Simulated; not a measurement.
# CH6Ge: molecular dynamics

Aim: follow the molecule's vibrations and see whether its bonds hold. The start is relaxed first. Runs: 40 steps of 3 fs under a Nosé-Hoover thermostat at 1500 K; 40 steps of 2.5 fs at constant energy, with velocities drawn for 300 K. SMILES of the start: [CH3][GeH3].

Method: RKS PBE/def2-SVP.

### Step 1. The system as given

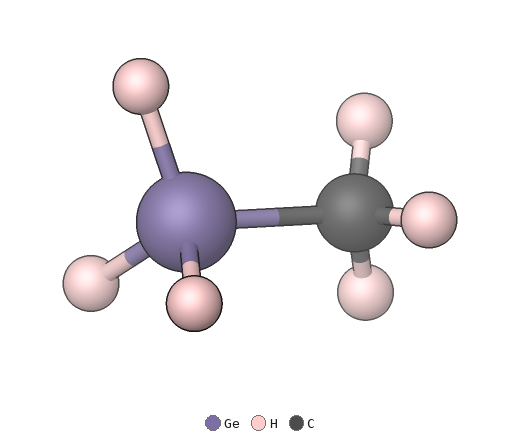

Start, viewed from a chosen angle; germanium purple, hydrogen pink, carbon dark grey.

Structure file:

```xyz
8

Ge    0.0000    0.0000    0.0000
H     0.0000    0.0000    1.5500
C     1.8483    0.0000   -0.6527
H     2.1960   -1.0463   -0.7809
H     1.8968    0.5276   -1.6281
H     2.5002    0.5187    0.0808
H    -0.7300    1.2648   -0.5162
H    -0.7300   -1.2648   -0.5162
```

### Step 2. Relaxing the start

Input file input.yaml:

```yaml
crystal:
  periodic: [false, false, false]
  atoms:
    - { symbol: Ge, position_ang: [0.0, 0.0, 0.0] }
    - { symbol: H, position_ang: [0.0, 0.0, 1.55] }
    - { symbol: C, position_ang: [1.8483, 0.0, -0.6527] }
    - { symbol: H, position_ang: [2.196, -1.0463, -0.7809] }
    - { symbol: H, position_ang: [1.8968, 0.5276, -1.6281] }
    - { symbol: H, position_ang: [2.5002, 0.5187, 0.0808] }
    - { symbol: H, position_ang: [-0.73, 1.2648, -0.5162] }
    - { symbol: H, position_ang: [-0.73, -1.2648, -0.5162] }
basis:
  gaussian: { orbitals: def2-SVP }
hamiltonian:
  xc: pbe
relax:
  f_tol: 0.02
  max_steps: 40
```

Run with:

```bash
> dft run input.yaml --threads 1 --pin off --max-ram 2048MiB --backend cpu --events-out ev --progress --plain --runs-dir out
```

The program printed, shortened:

```text
Warning: RAYON_NUM_THREADS=1 ignored (pool sized by the plan → 1); use --threads N
[...]
Functional definition: PBE
[...]
857 factors; their error is unknown
[...]
mean field -57634.47688313 eV, -2118.0279594036 hartree, gradient 4.3e-5 eV, S^2 0.000000; 0 other end points of the search recorded, 0 dependent functions left out
[...]
reference -57634.47691599 eV, -2118.0279606112 hartree; 22, 22 occupied and 54, 54 virtual orbitals, 857 factors
relax step   1: F+E_penalty+E_count = -57634.47688313 eV  Δ(F+E_penalty+E_count) = +0.000e0 eV  max|allowed force component| = 1.464e-1 eV/Å  Δτ_max = 0.0000 Å  (23 SCF iters, accepted)
[...]
relax step   3: F+E_penalty+E_count = -57634.49434061 eV  Δ(F+E_penalty+E_count) = -4.589e-3 eV  max|allowed force component| = 3.524e-2 eV/Å  Δτ_max = 0.0405 Å  (26 SCF iters, accepted)
[...]
relax step   5: F+E_penalty+E_count = -57634.50317394 eV  Δ(F+E_penalty+E_count) = -8.833e-3 eV  max|allowed force component| = 2.194e-2 eV/Å  Δτ_max = 0.0975 Å  (25 SCF iters, accepted)
[...]
relax step   7: F+E_penalty+E_count = -57634.50977922 eV  Δ(F+E_penalty+E_count) = -2.809e-3 eV  max|allowed force component| = 4.893e-2 eV/Å  Δτ_max = 0.0465 Å  (25 SCF iters, accepted)
[...]
relax step   8: F+E_penalty+E_count = -57634.51026991 eV  Δ(F+E_penalty+E_count) = -4.907e-4 eV  max|allowed force component| = 4.874e-2 eV/Å  Δτ_max = 0.0243 Å  (27 SCF iters, accepted)
[...]
relax step   9: F+E_penalty+E_count = -57634.51045732 eV  Δ(F+E_penalty+E_count) = -1.874e-4 eV  max|allowed force component| = 7.478e-4 eV/Å  Δτ_max = 0.0079 Å  (27 SCF iters, accepted)
857 factors; their error is unknown
mean field -57634.51045732 eV, -2118.0291932321 hartree, gradient 1.1e-5 eV, S^2 0.000000; 1 other end points of the search recorded, 0 dependent functions left out
[...]
reference -57634.51049086 eV, -2118.0291944649 hartree; 22, 22 occupied and 54, 54 virtual orbitals, 857 factors
Total energy: -57634.51049086 eV, -2118.0291944649 hartree
Atom 0 at     0.000380    -0.000017     0.000289 Å, force    -0.000023     0.000060    -0.000051 eV/Å
Atom 1 at    -0.033271    -0.251986     1.532434 Å, force     0.000023    -0.000466    -0.000395 eV/Å
Atom 2 at     1.856357     0.000016    -0.655487 Å, force     0.000310    -0.000105    -0.000006 eV/Å
Atom 3 at     2.333928    -0.979314    -0.458224 Å, force     0.000196     0.000185     0.000724 eV/Å
Atom 4 at     1.878971     0.190828    -1.745973 Å, force    -0.000306    -0.000748    -0.000102 eV/Å
Atom 5 at     2.444032     0.788534    -0.146608 Å, force    -0.000340     0.000534    -0.000438 eV/Å
Atom 6 at    -0.676840     1.367348    -0.289127 Å, force     0.000155    -0.000050     0.000553 eV/Å
Atom 7 at    -0.822257    -1.115409    -0.700604 Å, force    -0.000013     0.000589    -0.000285 eV/Å
Dipole moment:     0.149004    -0.000007    -0.052643 e Å
```

Wall time 19 s (1 thread of Arm Neoverse V1, shared host); peak memory 0.13 GiB.

The steps of the relaxation:

| step | energy from step 1 (eV) | largest force component (eV/Å) |
| --- | --- | --- |
| 1 | 0.0000 | 0.1464 |
| 2 | -0.0129 | 0.0635 |
| 3 | -0.0175 | 0.0352 |
| 4x | -0.0125 | 0.5506 |
| 5 | -0.0263 | 0.0219 |
| 6 | -0.0301 | 0.1782 |
| 7 | -0.0329 | 0.0489 |
| 8 | -0.0334 | 0.0487 |
| 9 | -0.0336 | 0.0007 |

Step 1 is the start. 1 step was tried and not accepted (marked x).

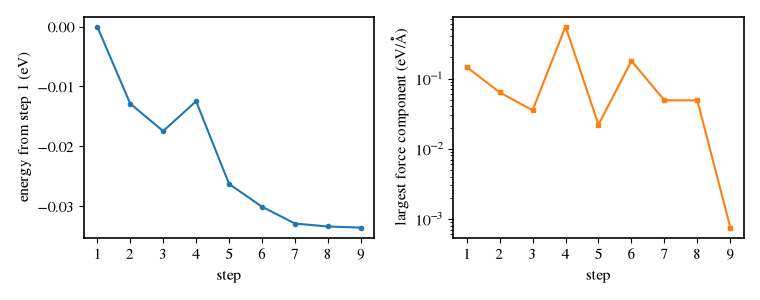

Energy and largest force along the relaxation.

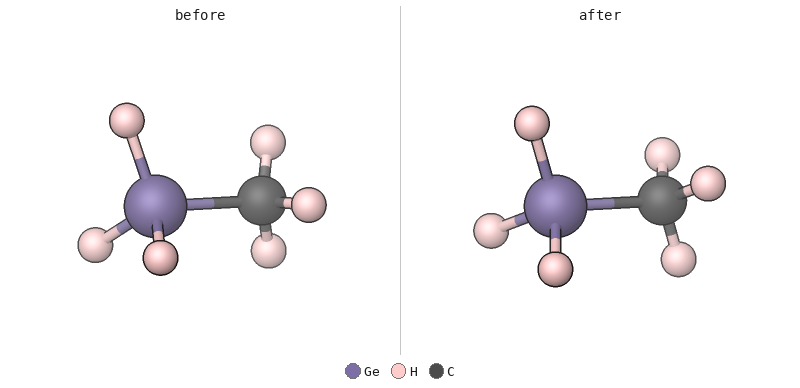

Before and after, at one scale.

After: Bond lengths: Ge1–H2 1.553 Å, Ge1–C3 1.968 Å, C3–H4 1.107 Å, C3–H5 1.107 Å, C3–H6 1.107 Å, Ge1–H7 1.553 Å, Ge1–H8 1.553 Å. Angles: H2–Ge1–C3 110.4°, H2–Ge1–H7 108.5°, H2–Ge1–H8 108.5°, C3–Ge1–H7 110.4°, C3–Ge1–H8 110.4°, H7–Ge1–H8 108.5°, Ge1–C3–H4 110.3°, Ge1–C3–H5 110.3°, Ge1–C3–H6 110.3°, H4–C3–H5 108.6°, H4–C3–H6 108.6°, H5–C3–H6 108.6°.

### Step 3. Run 1

40 steps of 3 fs under a Nosé-Hoover thermostat at 1500 K, from the relaxed start.

Input file input.yaml:

```yaml
crystal:
  periodic: [false, false, false]
  atoms:
    - { symbol: Ge, position_ang: [0.00038, -1.7e-05, 0.000289] }
    - { symbol: H, position_ang: [-0.033271, -0.251986, 1.532434] }
    - { symbol: C, position_ang: [1.856357, 1.6e-05, -0.655487] }
    - { symbol: H, position_ang: [2.333928, -0.979314, -0.458224] }
    - { symbol: H, position_ang: [1.878971, 0.190828, -1.745973] }
    - { symbol: H, position_ang: [2.444032, 0.788534, -0.146608] }
    - { symbol: H, position_ang: [-0.67684, 1.367348, -0.289127] }
    - { symbol: H, position_ang: [-0.822257, -1.115409, -0.700604] }
basis:
  gaussian: { orbitals: def2-SVP }
hamiltonian:
  xc: pbe
md:
  timestep: 3.0
  n_steps: 40
  ensemble: nvt_nose_hoover
  temperature: 1500.0
  initial_velocities: maxwell_boltzmann
  seed: 94456
```

Run with:

```bash
> dft run input.yaml --threads 1 --pin off --max-ram 2048MiB --backend cpu --events-out ev --progress --plain --runs-dir out
```

The program printed, shortened:

```text
Warning: RAYON_NUM_THREADS=1 ignored (pool sized by the plan → 1); use --threads N
[...]
[... 1 set-up line as earlier in the session ...]
[...]
857 factors; their error is unknown
[...]
mean field -57634.51046713 eV, -2118.0291935928 hartree, gradient 3.5e-5 eV, S^2 0.000000; 0 other end points of the search recorded, 0 dependent functions left out
[...]
reference -57634.51050027 eV, -2118.0291948105 hartree; 22, 22 occupied and 54, 54 virtual orbitals, 857 factors
md step     0: t =     0.00 fs  T =  1500.0 K  F+E_penalty+E_count = -57634.51046713 eV  E_kin = 1.163340 eV  conserved = -57633.34712714 eV  (23 SCF iters)
[...]
md step    10: t =    30.00 fs  T =  1282.5 K  F+E_penalty+E_count = -57632.72772014 eV  E_kin = 0.994626 eV  conserved = -57631.76232771 eV  (32 SCF iters)
[...]
md step    20: t =    60.00 fs  T = 27304.1 K  F+E_penalty+E_count = -57624.53950235 eV  E_kin = 21.175933 eV  conserved = -57590.47530801 eV  (37 SCF iters)
[...]
md step    40: t =   120.00 fs  T =  6670.2 K  F+E_penalty+E_count = -57620.95617506 eV  E_kin = 5.173110 eV  conserved = -57278.71246775 eV  (247 SCF iters)
Total energy: -57620.95624745 eV, -2117.5310852068 hartree
Atom 0 at    -0.125597    -0.112333     0.009327 Å, force     1.194189    -2.245742    -0.248874 eV/Å
Atom 1 at     0.787146    -0.271299     1.325740 Å, force    -0.487538     0.132365    -0.531743 eV/Å
Atom 2 at     0.477407    -2.233267    -0.981084 Å, force     0.650476     3.576050    -0.402542 eV/Å
Atom 3 at     0.122775    -3.174814    -0.595522 Å, force    -1.179041    -1.228632     1.162643 eV/Å
Atom 4 at     7.510995    12.586221   -23.684545 Å, force    -0.000031    -0.000038     0.000056 eV/Å
Atom 5 at    23.192735    24.357787    24.997840 Å, force    -0.000020    -0.000022    -0.000009 eV/Å
Atom 6 at     0.591138     0.860790    -0.963536 Å, force    -0.141714    -0.072297     0.010130 eV/Å
Atom 7 at    -1.572006     0.345132     0.340398 Å, force    -0.036321    -0.161684     0.010341 eV/Å
Dipole moment:    -1.783848    -1.986275     0.124244 e Å
```

Run time: 87 s. Hardware: 1 thread of Arm Neoverse V1, shared host; peak memory 0.15 GiB.

### Step 4. What the atoms did

The trajectory, every 3 steps (energies from step 0):

| time (fs) | T (K) | potential energy change (meV/atom) | conserved energy change (meV/atom) |
| --- | --- | --- | --- |
| 0.0 | 1500 | 0.0 | 0.00 |
| 9.0 | 299 | 142.6 | 26.05 |
| 18.0 | 1043 | 130.2 | 84.97 |
| 27.0 | 895 | 154.4 | 92.85 |
| 36.0 | 1325 | 532.5 | 509.55 |
| 45.0 | 7405 | 1107.4 | 1670.31 |
| 54.0 | 37092 | 992.3 | 5129.51 |
| 63.0 | 25581 | 1266.3 | 5594.57 |
| 72.0 | 20188 | 1186.6 | 5716.41 |
| 81.0 | 223259 | 1757.9 | 44347.95 |
| 90.0 | 74680 | 1857.0 | 44333.30 |
| 99.0 | 30718 | 1714.2 | 44320.39 |
| 108.0 | 14204 | 1730.0 | 44316.35 |
| 117.0 | 7647 | 1733.1 | 44330.10 |
| 120.0 | 6670 | 1694.3 | 44329.33 |

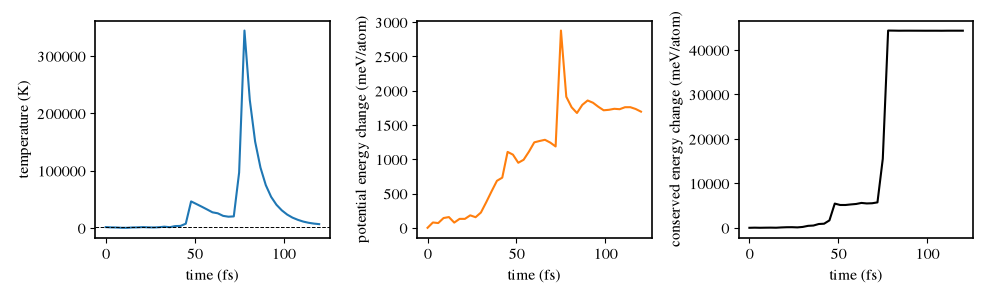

Time series of the run, each on its own scale. The dashed line is the set temperature.

Bonds that form or break, judged by distance (formed within 1.15 times the sum of covalent radii and held on average over 12 fs, broken when stretched by half; pairs already stretched at the start don't count as bonds):

| time (fs) | bond | event |
| --- | --- | --- |
| 39.0 | C3–H5 | breaks |
| 69.0 | C3–H6 | breaks |

On run 1: The temperature runs away to 344337 K: the integration has become unstable, and nothing after that is physical.

### Step 5. Run 2

40 steps of 2.5 fs at constant energy, with velocities drawn for 300 K, from the relaxed start.

Changes to input.yaml since step 3:

```diff
@@ -16,7 +16,7 @@
 md:
-  timestep: 3.0
+  timestep: 2.5
   n_steps: 40
-  ensemble: nvt_nose_hoover
-  temperature: 1500.0
+  ensemble: nve
+  temperature: 300.0
   initial_velocities: maxwell_boltzmann
-  seed: 94456
+  seed: 8323
```

Run with:

```bash
> dft run input.yaml --threads 1 --pin off --max-ram 2048MiB --backend cpu --events-out ev --progress --plain --runs-dir out
```

The program printed, shortened:

```text
Warning: RAYON_NUM_THREADS=1 ignored (pool sized by the plan → 1); use --threads N
[...]
[... 1 set-up line as earlier in the session ...]
[...]
857 factors; their error is unknown
[...]
mean field -57634.51046713 eV, -2118.0291935928 hartree, gradient 3.5e-5 eV, S^2 0.000000; 0 other end points of the search recorded, 0 dependent functions left out
[...]
reference -57634.51050027 eV, -2118.0291948105 hartree; 22, 22 occupied and 54, 54 virtual orbitals, 857 factors
md step     0: t =     0.00 fs  T =   300.0 K  F+E_penalty+E_count = -57634.51046713 eV  E_kin = 0.232668 eV  conserved = -57634.27779913 eV  (23 SCF iters)
[...]
md step    10: t =    25.00 fs  T =   247.4 K  F+E_penalty+E_count = -57634.38677149 eV  E_kin = 0.191836 eV  conserved = -57634.19493571 eV  (25 SCF iters)
[...]
md step    20: t =    50.00 fs  T =   252.3 K  F+E_penalty+E_count = -57634.31174846 eV  E_kin = 0.195699 eV  conserved = -57634.11604927 eV  (26 SCF iters)
[...]
md step    40: t =   100.00 fs  T = 188633.4 K  F+E_penalty+E_count = -57625.91491564 eV  E_kin = 146.296496 eV  conserved = -57479.61841954 eV  (77 SCF iters)
Total energy: -57625.91497056 eV, -2117.7133149199 hartree
Atom 0 at    -0.015605     0.055717    -0.020353 Å, force    -0.574928     1.635362    -0.649569 eV/Å
Atom 1 at     0.643470    -0.259710     1.392520 Å, force     0.222796     0.161835    -0.740252 eV/Å
Atom 2 at     0.964956     2.067192    -1.286909 Å, force     0.596594     0.716229    -0.129979 eV/Å
Atom 3 at    15.674444   -32.875556     9.519053 Å, force    -0.000053     0.000121    -0.000037 eV/Å
Atom 4 at     0.880713     2.254865    -2.490614 Å, force    -0.020237    -0.817349     2.648440 eV/Å
Atom 5 at     1.635427     2.969018    -0.747866 Å, force    -1.693281    -2.466404    -0.972961 eV/Å
Atom 6 at    -1.502742     0.499184     0.400141 Å, force     0.685783     0.222314    -0.230646 eV/Å
Atom 7 at    -0.433314    -1.235454    -0.870182 Å, force     0.783327     0.547892     0.075004 eV/Å
Dipole moment:    -1.701197     3.879605    -1.172370 e Å
```

It took 80 s on 1 thread of Arm Neoverse V1, shared host; peak memory 0.15 GiB.

### Step 6. What the atoms did

The trajectory, every 2 steps (energies from step 0):

| time (fs) | T (K) | potential energy change (meV/atom) | total energy change (meV/atom) |
| --- | --- | --- | --- |
| 0.0 | 300 | 0.0 | 0.00 |
| 5.0 | 112 | 23.4 | 5.19 |
| 10.0 | 155 | 16.0 | 1.99 |
| 15.0 | 205 | 16.0 | 6.77 |
| 20.0 | 171 | 17.8 | 5.32 |
| 25.0 | 247 | 15.5 | 10.36 |
| 30.0 | 122 | 24.2 | 6.94 |
| 35.0 | 219 | 25.0 | 17.14 |
| 40.0 | 264 | 13.3 | 9.81 |
| 45.0 | 279 | 33.0 | 30.90 |
| 50.0 | 252 | 24.8 | 20.22 |
| 55.0 | 444 | 61.0 | 74.97 |
| 60.0 | 720 | 21.0 | 61.71 |
| 65.0 | 2179 | 200.8 | 383.01 |
| 70.0 | 246 | 382.0 | 376.72 |
| 75.0 | 2952 | 96.2 | 353.37 |
| 80.0 | 191462 | 825.8 | 19357.93 |
| 85.0 | 189698 | 976.9 | 19338.10 |
| 90.0 | 188003 | 1147.9 | 19344.77 |
| 95.0 | 189175 | 1024.3 | 19334.88 |
| 100.0 | 188633 | 1074.4 | 19332.42 |

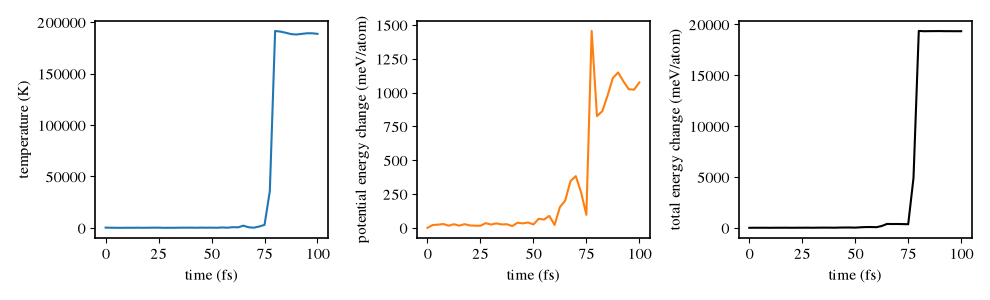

Time series of the run, each on its own scale.

Bonds that form or break, judged by distance (formed within 1.15 times the sum of covalent radii and held on average over 10 fs, broken when stretched by half; pairs already stretched at the start don't count as bonds):

| time (fs) | bond | event |
| --- | --- | --- |
| 72.5 | C3–H4 | breaks |

On run 2: The run blows up, reaching 191462 K, so it describes no real motion.

### Step 7. Summary of results

| quantity | value |
| --- | --- |
| relaxation of the start | 7 moves, 0.034 eV lower |
| run 1: length | 40 steps of 3 fs |
| run 1: temperature, first and last step | 1500 and 6670 K |
| run 1: temperature, second half | mean 63064 K, from 6670 to 344337 K |
| run 1: potential energy, second half | +1692 meV/atom from this run's first step |
| run 1: largest change of the conserved energy | 44363.43 meV/atom |
| run 1: bonds formed or broken | 2 |
| run 2: length | 40 steps of 2.5 fs |
| run 2: temperature, first and last step | 300 and 188633 K |
| run 2: temperature, second half | mean 83307 K, from 156 to 191462 K |
| run 2: potential energy, second half | +585 meV/atom from this run's first step |
| run 2: largest change of the total energy | 19357.93 meV/atom |
| run 2: bonds formed or broken | 1 |

**Reading.** Mean temperatures of the second halves: none that means anything (unstable run), none that means anything (unstable run). Bonds changed in run 1 (an artefact of the unstable or too long step), run 2 (an artefact of the unstable or too long step). 100 fs on 8 atoms is far too short and small for converged averages. The nuclei move classically, without zero-point motion, which matters most for hydrogen.
